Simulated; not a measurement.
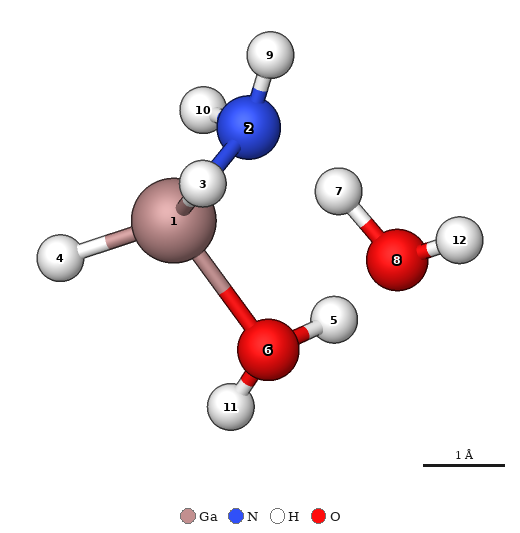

*The input geometry (ball-and-stick view, seen at a tilt; atoms are numbered from 1 in the order of the input). Sticks mark near contacts.*

Bond lengths as drawn: Ga–H 1.58 Å, Ga–N 1.98 Å, Ga–O 2.03 Å, H–N 1.03 Å and H–O 0.97 to 1.13 Å.

## Molecular dynamics of GaNH$_{8}$O$_{2}$ (part 1 of 3)

GaNH$_{8}$O$_{2}$, computed with RKS PBE-D4/def2-SVP.

It belongs to a series of runs on one base structure; here: dynamics from the highest image of the converged band. Figures and captions count atoms from 1; the log counts them from 0 in places.

## Input file
```yaml
crystal:
  periodic: [false, false, false]
  atoms:
    - { symbol: Ga, position_ang: [-1.144529, -0.130419, -0.845042] }
    - { symbol: "N", position_ang: [0.142535, -1.331844, 0.06772] }
    - { symbol: H, position_ang: [-0.775813, -0.036709, -2.376692] }
    - { symbol: H, position_ang: [-2.594631, -0.22447, -0.215813] }
    - { symbol: H, position_ang: [0.540246, 1.249824, 0.495414] }
    - { symbol: O, position_ang: [-0.394289, 1.574846, -0.047102] }
    - { symbol: H, position_ang: [1.046983, -0.404441, 0.65358] }
    - { symbol: O, position_ang: [1.542537, 0.548671, 1.015576] }
    - { symbol: H, position_ang: [0.607551, -1.975823, -0.585781] }
    - { symbol: H, position_ang: [-0.293831, -1.921138, 0.789257] }
    - { symbol: H, position_ang: [-0.997039, 1.971363, 0.60784] }
    - { symbol: H, position_ang: [2.320179, 0.680141, 0.441144] }
basis:
  gaussian: { orbitals: def2-SVP }
hamiltonian:
  xc: pbe
  dispersion: d4
md:
  timestep: 0.5
  n_steps: 200
  ensemble: nve
  temperature: 300.0
  initial_velocities: maxwell_boltzmann
  seed: 5026
```

Hardware: 2 threads of Intel Xeon (Sapphire Rapids), 16 GiB of memory available, shared host.

Launched with:
```bash
dft run input.yaml --threads 2 --pin off --max-ram 3072MiB --backend cpu --events-out ev --progress --plain --runs-dir out
```

## The program's output
```
Engine: dft, x86_64-unknown-linux-gnu
Functional definition: PBE
  parameter kappa = 0.804
  parameter beta = 0.06672455060314922
  exchange = pbe_x(kappa = kappa, mu = beta*pi^2/3)
  correlation = pbe_c(beta = beta)
1277 factors; their error is unknown
mean field evaluation 1: about -58054.3322 eV, gradient 8.9e1 eV
mean field evaluation 2: about -58008.0007 eV, gradient 1.7e2 eV
mean field evaluation 4: about -58068.2595 eV, gradient 7.2e0 eV
mean field evaluation 8: about -58068.3713 eV, gradient 2.7e-1 eV
mean field evaluation 16: about -58068.3220 eV, gradient 1.3e-4 eV
mean field -58068.32203961 eV, -2133.9714748335 hartree, gradient 5.3e-5 eV, S^2 0.000000; 0 other end points of the search recorded, 0 dependent functions left out
the calculation of the forces begins
reference -58068.32208166 eV, -2133.9714763785 hartree; 31, 31 occupied and 83, 83 virtual orbitals, 1277 factors
md step     0: t =     0.00 fs  T =   300.0 K  F+E_penalty+E_count = -58068.53066821 eV  E_kin = 0.387780 eV  conserved = -58068.14288822 eV  (28 SCF iters)
these checks for a lower state are left out or cut short: starts, cluster_reference, orbital_swaps, neighbouring_geometries, increment
1277 factors; their error is unknown
mean field -58068.31501847 eV, -2133.9712168113 hartree, gradient 9.0e-6 eV, S^2 0.000000; 0 other end points of the search recorded, 0 dependent functions left out
the calculation of the forces begins
reference -58068.31506045 eV, -2133.9712183538 hartree; 31, 31 occupied and 83, 83 virtual orbitals, 1277 factors
md step     1: t =     0.50 fs  T =   294.6 K  F+E_penalty+E_count = -58068.52355766 eV  E_kin = 0.380797 eV  conserved = -58068.14276080 eV  (32 SCF iters)
[... from here on the SCF iterations and repeated set-up lines of each step are left out, up to the last step ...]
md step     2: t =     1.00 fs  T =   280.0 K  F+E_penalty+E_count = -58068.50437690 eV  E_kin = 0.361976 eV  conserved = -58068.14240104 eV  (32 SCF iters)
md step     3: t =     1.50 fs  T =   260.5 K  F+E_penalty+E_count = -58068.47872896 eV  E_kin = 0.336767 eV  conserved = -58068.14196184 eV  (32 SCF iters)
md step     4: t =     2.00 fs  T =   241.2 K  F+E_penalty+E_count = -58068.45339985 eV  E_kin = 0.311752 eV  conserved = -58068.14164817 eV  (32 SCF iters)
md step     5: t =     2.50 fs  T =   225.6 K  F+E_penalty+E_count = -58068.43324681 eV  E_kin = 0.291656 eV  conserved = -58068.14159034 eV  (32 SCF iters)
md step     6: t =     3.00 fs  T =   214.7 K  F+E_penalty+E_count = -58068.41923634 eV  E_kin = 0.277479 eV  conserved = -58068.14175686 eV  (31 SCF iters)
md step     7: t =     3.50 fs  T =   206.5 K  F+E_penalty+E_count = -58068.40888460 eV  E_kin = 0.266891 eV  conserved = -58068.14199335 eV  (31 SCF iters)
md step     8: t =     4.00 fs  T =   198.4 K  F+E_penalty+E_count = -58068.39856301 eV  E_kin = 0.256422 eV  conserved = -58068.14214057 eV  (32 SCF iters)
md step     9: t =     4.50 fs  T =   188.6 K  F+E_penalty+E_count = -58068.38594040 eV  E_kin = 0.243815 eV  conserved = -58068.14212497 eV  (32 SCF iters)
md step    10: t =     5.00 fs  T =   177.3 K  F+E_penalty+E_count = -58068.37118305 eV  E_kin = 0.229215 eV  conserved = -58068.14196774 eV  (32 SCF iters)
md step    11: t =     5.50 fs  T =   166.3 K  F+E_penalty+E_count = -58068.35668873 eV  E_kin = 0.214942 eV  conserved = -58068.14174672 eV  (32 SCF iters)
md step    12: t =     6.00 fs  T =   158.1 K  F+E_penalty+E_count = -58068.34589410 eV  E_kin = 0.204340 eV  conserved = -58068.14155381 eV  (32 SCF iters)
md step    13: t =     6.50 fs  T =   155.0 K  F+E_penalty+E_count = -58068.34180446 eV  E_kin = 0.200335 eV  conserved = -58068.14146948 eV  (32 SCF iters)
md step    14: t =     7.00 fs  T =   157.9 K  F+E_penalty+E_count = -58068.34569870 eV  E_kin = 0.204155 eV  conserved = -58068.14154329 eV  (32 SCF iters)
md step    15: t =     7.50 fs  T =   166.0 K  F+E_penalty+E_count = -58068.35634471 eV  E_kin = 0.214568 eV  conserved = -58068.14177643 eV  (32 SCF iters)
md step    16: t =     8.00 fs  T =   176.3 K  F+E_penalty+E_count = -58068.37001589 eV  E_kin = 0.227908 eV  conserved = -58068.14210822 eV  (32 SCF iters)
md step    17: t =     8.50 fs  T =   184.9 K  F+E_penalty+E_count = -58068.38148816 eV  E_kin = 0.239066 eV  conserved = -58068.14242230 eV  (29 SCF iters)
md step    18: t =     9.00 fs  T =   188.2 K  F+E_penalty+E_count = -58068.38587834 eV  E_kin = 0.243294 eV  conserved = -58068.14258454 eV  (32 SCF iters)
md step    19: t =     9.50 fs  T =   184.3 K  F+E_penalty+E_count = -58068.38071029 eV  E_kin = 0.238201 eV  conserved = -58068.14250881 eV  (31 SCF iters)
md step    20: t =    10.00 fs  T =   174.1 K  F+E_penalty+E_count = -58068.36719722 eV  E_kin = 0.224977 eV  conserved = -58068.14222016 eV  (31 SCF iters)
md step    21: t =    10.50 fs  T =   160.9 K  F+E_penalty+E_count = -58068.34979099 eV  E_kin = 0.207923 eV  conserved = -58068.14186820 eV  (31 SCF iters)
md step    22: t =    11.00 fs  T =   148.7 K  F+E_penalty+E_count = -58068.33387689 eV  E_kin = 0.192230 eV  conserved = -58068.14164698 eV  (31 SCF iters)
md step    23: t =    11.50 fs  T =   140.2 K  F+E_penalty+E_count = -58068.32285083 eV  E_kin = 0.181189 eV  conserved = -58068.14166182 eV  (32 SCF iters)
md step    24: t =    12.00 fs  T =   135.1 K  F+E_penalty+E_count = -58068.31653034 eV  E_kin = 0.174672 eV  conserved = -58068.14185859 eV  (32 SCF iters)
md step    25: t =    12.50 fs  T =   131.4 K  F+E_penalty+E_count = -58068.31192939 eV  E_kin = 0.169848 eV  conserved = -58068.14208095 eV  (31 SCF iters)
md step    26: t =    13.00 fs  T =   126.4 K  F+E_penalty+E_count = -58068.30558925 eV  E_kin = 0.163399 eV  conserved = -58068.14219044 eV  (31 SCF iters)
md step    27: t =    13.50 fs  T =   118.8 K  F+E_penalty+E_count = -58068.29571877 eV  E_kin = 0.153580 eV  conserved = -58068.14213862 eV  (32 SCF iters)
md step    28: t =    14.00 fs  T =   109.1 K  F+E_penalty+E_count = -58068.28301835 eV  E_kin = 0.141058 eV  conserved = -58068.14196074 eV  (31 SCF iters)
md step    29: t =    14.50 fs  T =    99.4 K  F+E_penalty+E_count = -58068.27020937 eV  E_kin = 0.128480 eV  conserved = -58068.14172936 eV  (31 SCF iters)
md step    30: t =    15.00 fs  T =    92.4 K  F+E_penalty+E_count = -58068.26090728 eV  E_kin = 0.119387 eV  conserved = -58068.14152043 eV  (32 SCF iters)
md step    31: t =    15.50 fs  T =    90.5 K  F+E_penalty+E_count = -58068.25839759 eV  E_kin = 0.117000 eV  conserved = -58068.14139723 eV  (32 SCF iters)
md step    32: t =    16.00 fs  T =    95.3 K  F+E_penalty+E_count = -58068.26460099 eV  E_kin = 0.123196 eV  conserved = -58068.14140487 eV  (32 SCF iters)
md step    33: t =    16.50 fs  T =   106.6 K  F+E_penalty+E_count = -58068.27936534 eV  E_kin = 0.137808 eV  conserved = -58068.14155696 eV  (31 SCF iters)
md step    34: t =    17.00 fs  T =   122.6 K  F+E_penalty+E_count = -58068.30028985 eV  E_kin = 0.158472 eV  conserved = -58068.14181831 eV  (31 SCF iters)
md step    35: t =    17.50 fs  T =   140.2 K  F+E_penalty+E_count = -58068.32333568 eV  E_kin = 0.181237 eV  conserved = -58068.14209873 eV  (31 SCF iters)
md step    36: t =    18.00 fs  T =   156.3 K  F+E_penalty+E_count = -58068.34427227 eV  E_kin = 0.201991 eV  conserved = -58068.14228159 eV  (30 SCF iters)
md step    37: t =    18.50 fs  T =   168.8 K  F+E_penalty+E_count = -58068.36047367 eV  E_kin = 0.218183 eV  conserved = -58068.14229028 eV  (31 SCF iters)
md step    38: t =    19.00 fs  T =   177.8 K  F+E_penalty+E_count = -58068.37203712 eV  E_kin = 0.229878 eV  conserved = -58068.14215885 eV  (31 SCF iters)
md step    39: t =    19.50 fs  T =   185.1 K  F+E_penalty+E_count = -58068.38123338 eV  E_kin = 0.239202 eV  conserved = -58068.14203169 eV  (31 SCF iters)
md step    40: t =    20.00 fs  T =   192.1 K  F+E_penalty+E_count = -58068.39034212 eV  E_kin = 0.248279 eV  conserved = -58068.14206328 eV  (31 SCF iters)
md step    41: t =    20.50 fs  T =   198.9 K  F+E_penalty+E_count = -58068.39937355 eV  E_kin = 0.257090 eV  conserved = -58068.14228345 eV  (31 SCF iters)
md step    42: t =    21.00 fs  T =   203.5 K  F+E_penalty+E_count = -58068.40562318 eV  E_kin = 0.263068 eV  conserved = -58068.14255478 eV  (31 SCF iters)
md step    43: t =    21.50 fs  T =   203.5 K  F+E_penalty+E_count = -58068.40565802 eV  E_kin = 0.262988 eV  conserved = -58068.14267051 eV  (31 SCF iters)
md step    44: t =    22.00 fs  T =   197.9 K  F+E_penalty+E_count = -58068.39832321 eV  E_kin = 0.255817 eV  conserved = -58068.14250623 eV  (31 SCF iters)
md step    45: t =    22.50 fs  T =   189.1 K  F+E_penalty+E_count = -58068.38654151 eV  E_kin = 0.244429 eV  conserved = -58068.14211245 eV  (31 SCF iters)
md step    46: t =    23.00 fs  T =   181.7 K  F+E_penalty+E_count = -58068.37653980 eV  E_kin = 0.234850 eV  conserved = -58068.14168959 eV  (32 SCF iters)
md step    47: t =    23.50 fs  T =   180.6 K  F+E_penalty+E_count = -58068.37487814 eV  E_kin = 0.233419 eV  conserved = -58068.14145894 eV  (32 SCF iters)
md step    48: t =    24.00 fs  T =   188.5 K  F+E_penalty+E_count = -58068.38516838 eV  E_kin = 0.243649 eV  conserved = -58068.14151912 eV  (31 SCF iters)
md step    49: t =    24.50 fs  T =   204.8 K  F+E_penalty+E_count = -58068.40657108 eV  E_kin = 0.264770 eV  conserved = -58068.14180085 eV  (32 SCF iters)
md step    50: t =    25.00 fs  T =   226.4 K  F+E_penalty+E_count = -58068.43473625 eV  E_kin = 0.292585 eV  conserved = -58068.14215120 eV  (32 SCF iters)
md step    51: t =    25.50 fs  T =   248.8 K  F+E_penalty+E_count = -58068.46404478 eV  E_kin = 0.321599 eV  conserved = -58068.14244594 eV  (31 SCF iters)
md step    52: t =    26.00 fs  T =   268.4 K  F+E_penalty+E_count = -58068.48955132 eV  E_kin = 0.346922 eV  conserved = -58068.14262951 eV  (31 SCF iters)
md step    53: t =    26.50 fs  T =   282.6 K  F+E_penalty+E_count = -58068.50798972 eV  E_kin = 0.365306 eV  conserved = -58068.14268356 eV  (31 SCF iters)
md step    54: t =    27.00 fs  T =   290.6 K  F+E_penalty+E_count = -58068.51819338 eV  E_kin = 0.375597 eV  conserved = -58068.14259599 eV  (31 SCF iters)
md step    55: t =    27.50 fs  T =   293.2 K  F+E_penalty+E_count = -58068.52131335 eV  E_kin = 0.378938 eV  conserved = -58068.14237575 eV  (32 SCF iters)
md step    56: t =    28.00 fs  T =   292.8 K  F+E_penalty+E_count = -58068.52060179 eV  E_kin = 0.378508 eV  conserved = -58068.14209412 eV  (29 SCF iters)
md step    57: t =    28.50 fs  T =   292.7 K  F+E_penalty+E_count = -58068.52024716 eV  E_kin = 0.378369 eV  conserved = -58068.14187805 eV  (32 SCF iters)
md step    58: t =    29.00 fs  T =   295.2 K  F+E_penalty+E_count = -58068.52343606 eV  E_kin = 0.381606 eV  conserved = -58068.14182973 eV  (32 SCF iters)
md step    59: t =    29.50 fs  T =   300.9 K  F+E_penalty+E_count = -58068.53083157 eV  E_kin = 0.388889 eV  conserved = -58068.14194234 eV  (32 SCF iters)
md step    60: t =    30.00 fs  T =   308.3 K  F+E_penalty+E_count = -58068.54067370 eV  E_kin = 0.398569 eV  conserved = -58068.14210442 eV  (32 SCF iters)
md step    61: t =    30.50 fs  T =   315.8 K  F+E_penalty+E_count = -58068.55043099 eV  E_kin = 0.408241 eV  conserved = -58068.14219044 eV  (32 SCF iters, 3 dispersion substeps)
md step    62: t =    31.00 fs  T =   322.3 K  F+E_penalty+E_count = -58068.55870353 eV  E_kin = 0.416560 eV  conserved = -58068.14214340 eV  (32 SCF iters, 3 dispersion substeps)
md step    63: t =    31.50 fs  T =   328.1 K  F+E_penalty+E_count = -58068.56613213 eV  E_kin = 0.424140 eV  conserved = -58068.14199201 eV  (32 SCF iters, 3 dispersion substeps)
md step    64: t =    32.00 fs  T =   335.1 K  F+E_penalty+E_count = -58068.57501711 eV  E_kin = 0.433203 eV  conserved = -58068.14181388 eV  (32 SCF iters, 3 dispersion substeps)
md step    65: t =    32.50 fs  T =   345.4 K  F+E_penalty+E_count = -58068.58814607 eV  E_kin = 0.446454 eV  conserved = -58068.14169198 eV  (32 SCF iters)
md step    66: t =    33.00 fs  T =   360.4 K  F+E_penalty+E_count = -58068.60749482 eV  E_kin = 0.465806 eV  conserved = -58068.14168838 eV  (30 SCF iters)
md step    67: t =    33.50 fs  T =   380.2 K  F+E_penalty+E_count = -58068.63325205 eV  E_kin = 0.491422 eV  conserved = -58068.14183017 eV  (31 SCF iters, 3 dispersion substeps)
md step    68: t =    34.00 fs  T =   403.3 K  F+E_penalty+E_count = -58068.66339034 eV  E_kin = 0.521284 eV  conserved = -58068.14210654 eV  (31 SCF iters, 3 dispersion substeps)
md step    69: t =    34.50 fs  T =   426.6 K  F+E_penalty+E_count = -58068.69386932 eV  E_kin = 0.551405 eV  conserved = -58068.14246386 eV  (31 SCF iters, 3 dispersion substeps)
md step    70: t =    35.00 fs  T =   446.2 K  F+E_penalty+E_count = -58068.71952435 eV  E_kin = 0.576720 eV  conserved = -58068.14280427 eV  (30 SCF iters, 3 dispersion substeps)
md step    71: t =    35.50 fs  T =   458.5 K  F+E_penalty+E_count = -58068.73561533 eV  E_kin = 0.592612 eV  conserved = -58068.14300322 eV  (30 SCF iters, 3 dispersion substeps)
md step    72: t =    36.00 fs  T =   461.7 K  F+E_penalty+E_count = -58068.73971895 eV  E_kin = 0.596756 eV  conserved = -58068.14296278 eV  (31 SCF iters, 3 dispersion substeps)
md step    73: t =    36.50 fs  T =   456.8 K  F+E_penalty+E_count = -58068.73312814 eV  E_kin = 0.590435 eV  conserved = -58068.14269317 eV  (31 SCF iters, 3 dispersion substeps)
md step    74: t =    37.00 fs  T =   447.3 K  F+E_penalty+E_count = -58068.72057975 eV  E_kin = 0.578225 eV  conserved = -58068.14235466 eV  (30 SCF iters, 3 dispersion substeps)
md step    75: t =    37.50 fs  T =   437.6 K  F+E_penalty+E_count = -58068.70781799 eV  E_kin = 0.565655 eV  conserved = -58068.14216335 eV  (29 SCF iters, 3 dispersion substeps)
md step    76: t =    38.00 fs  T =   430.3 K  F+E_penalty+E_count = -58068.69843105 eV  E_kin = 0.556236 eV  conserved = -58068.14219548 eV  (30 SCF iters, 3 dispersion substeps)
md step    77: t =    38.50 fs  T =   425.8 K  F+E_penalty+E_count = -58068.69271654 eV  E_kin = 0.550414 eV  conserved = -58068.14230295 eV  (30 SCF iters, 3 dispersion substeps)
md step    78: t =    39.00 fs  T =   423.5 K  F+E_penalty+E_count = -58068.68966044 eV  E_kin = 0.547367 eV  conserved = -58068.14229371 eV  (29 SCF iters, 3 dispersion substeps)
md step    79: t =    39.50 fs  T =   423.5 K  F+E_penalty+E_count = -58068.68954366 eV  E_kin = 0.547369 eV  conserved = -58068.14217515 eV  (31 SCF iters, 3 dispersion substeps)
md step    80: t =    40.00 fs  T =   426.8 K  F+E_penalty+E_count = -58068.69386577 eV  E_kin = 0.551726 eV  conserved = -58068.14213992 eV  (31 SCF iters, 3 dispersion substeps)
md step    81: t =    40.50 fs  T =   433.6 K  F+E_penalty+E_count = -58068.70276094 eV  E_kin = 0.560449 eV  conserved = -58068.14231218 eV  (31 SCF iters, 3 dispersion substeps)
md step    82: t =    41.00 fs  T =   441.5 K  F+E_penalty+E_count = -58068.71332260 eV  E_kin = 0.570726 eV  conserved = -58068.14259655 eV  (30 SCF iters, 3 dispersion substeps)
md step    83: t =    41.50 fs  T =   447.3 K  F+E_penalty+E_count = -58068.72093490 eV  E_kin = 0.578137 eV  conserved = -58068.14279797 eV  (31 SCF iters, 3 dispersion substeps)
md step    84: t =    42.00 fs  T =   448.1 K  F+E_penalty+E_count = -58068.72207122 eV  E_kin = 0.579259 eV  conserved = -58068.14281256 eV  (31 SCF iters, 3 dispersion substeps)
md step    85: t =    42.50 fs  T =   443.5 K  F+E_penalty+E_count = -58068.71589705 eV  E_kin = 0.573216 eV  conserved = -58068.14268094 eV  (30 SCF iters, 3 dispersion substeps)
md step    86: t =    43.00 fs  T =   434.3 K  F+E_penalty+E_count = -58068.70382753 eV  E_kin = 0.561319 eV  conserved = -58068.14250840 eV  (30 SCF iters, 3 dispersion substeps)
md step    87: t =    43.50 fs  T =   422.2 K  F+E_penalty+E_count = -58068.68806737 eV  E_kin = 0.545692 eV  conserved = -58068.14237492 eV  (32 SCF iters, 3 dispersion substeps)
md step    88: t =    44.00 fs  T =   408.6 K  F+E_penalty+E_count = -58068.67045261 eV  E_kin = 0.528158 eV  conserved = -58068.14229463 eV  (32 SCF iters, 3 dispersion substeps)
md step    89: t =    44.50 fs  T =   394.5 K  F+E_penalty+E_count = -58068.65222299 eV  E_kin = 0.509994 eV  conserved = -58068.14222928 eV  (32 SCF iters, 3 dispersion substeps)
```

Time and hardware: the PBE-D4/def2-SVP dynamics run behind this (12 atoms in its input) needed 9.1 min on 2 threads of Intel Xeon Platinum 8488C (Sapphire Rapids). The machine was shared with other jobs. The program was a development build.
